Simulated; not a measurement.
GeH6NSi (doublet)

Input

```
crystal:
  periodic: [false, false, false]
  atoms:
    - {symbol: Ge, position_ang: [-0.094759, 0.106476, 1.814724]}
    - {symbol: N, position_ang: [-0.970483, 3.191490, 0.889808]}
    - {symbol: Si, position_ang: [-0.308712, 1.770222, 0.116474]}
    - {symbol: H, position_ang: [-0.468566, 3.584151, 1.690739]}
    - {symbol: H, position_ang: [-1.324651, 3.944028, 0.292382]}
    - {symbol: H, position_ang: [1.057864, 1.885046, -0.529166]}
    - {symbol: H, position_ang: [-1.282279, 1.390096, -0.970663]}
    - {symbol: H, position_ang: [0.818453, -1.102833, 1.447381]}
    - {symbol: H, position_ang: [-1.430674, -0.436729, 2.406443]}
basis:
  gaussian:
    orbitals: def2-TZVPD
magnetization:
  spin_polarized: true
  initial_magnetization: 1
hamiltonian:
  xc: pbe0
output: {forces: true, orbitals: {seedname: orbitals}}
```

Launched as:

```sh
dft run input.yaml --threads 2 --pin off --max-ram 4350MiB --events-out events.jsonl --progress --plain --runs-dir runs
```

Geometry: PBE-D3(BJ)/def2-SVP.

All numbers below come from isolated molecule in a Gaussian basis; Kohn-Sham density functional theory, functional PBE0.

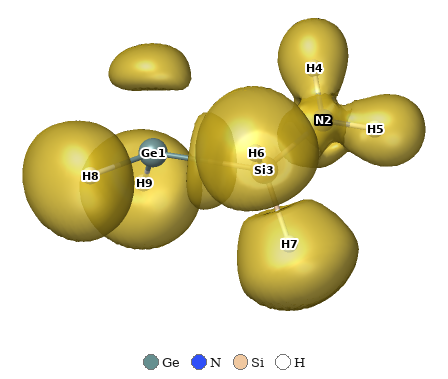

Figure 1. Isosurface of the ELF at 0.75 (yellow), seen at an oblique angle. Only the valence region is drawn (cores and ρ < 0.01 e/Å³ removed).

Question: What do the ELF domains correspond to?

Answer: The surface consists of one region between bonded Ge–Si atoms (shared pairs), four regions around hydrogen nuclei, one lobe on Ge, pointing away from the bonds (non-bonding electrons) and one joined region spread over several atoms (H, N), in which their bonds and any lone pairs are merged. Profiles from the grid: Si–N (1.75 Å): the ELF peaks at about 0.90 between the atoms, as expected for a shared but strongly polarised pair. Si–Ge (2.39 Å): the ELF peaks at about 0.95 between the atoms (localised, covalent bonding).

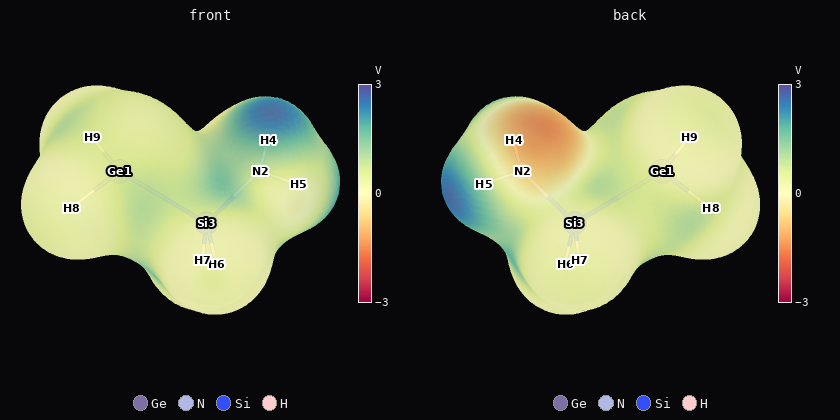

Figure 2. The molecular electrostatic potential painted on the density surface at 0.004 e/bohr³, seen from the front and from behind; the colour scale runs from red (negative) to blue (positive).

Question: Describe the electrostatic potential map.

Answer: The most negative region (about −1.4 V, or −32 kcal/mol for a unit charge) lies over N2, the most positive (about +2.6 V, or +60 kcal/mol for a unit charge) over H4 and H5. N2 is a likely acceptor of a hydrogen bond.

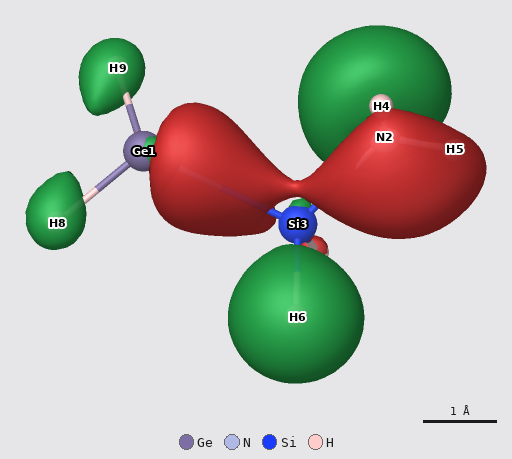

Figure 3. The HOMO−1 (α) at ±0.1 Å⁻³ᐟ² (green and red are the two phases), seen across its widest extent.

Question: What is the character of this orbital?

Answer: Its weight (Hirshfeld) is mainly on N2 (about 50 %), Si3 (about 15 %), H6 (about 10 %) and Ge1 (about 10 %). Its energy is −7.53 eV.

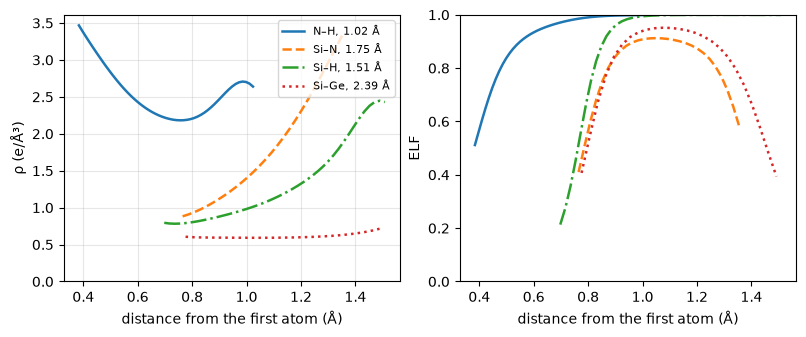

Figure 4. Total electron density and electron localisation function along straight lines between neighbouring atoms. The curves leave out the atomic cores.

Question: Compare the contacts.

Answer: N–H (1.02 Å): ρ at the midpoint is about 2.8 e/Å³; the ELF climbs to about 1 towards the hydrogen, as it does in any bond to H; an ordinary covalent bond to hydrogen.
Si–N (1.75 Å): ρ at the midpoint is about 1.1 e/Å³; the ELF peaks at about 0.90 between the atoms, as expected for a polar covalent bond.
Si–H (1.51 Å): ρ is about 0.78 e/Å³ halfway; the ELF climbs to about 1 towards the hydrogen.
Si–Ge (2.39 Å): the density is about 0.6 e/Å³ at the midpoint; the ELF peaks at about 0.95 between the atoms; localised, covalent bonding.

The run behind this (9 atoms in its input) took 8.7 s of wall time on 2 threads of Intel Xeon Platinum 8259CL (Skylake/Cascade Lake). The host was shared with other jobs. The program was a development build.
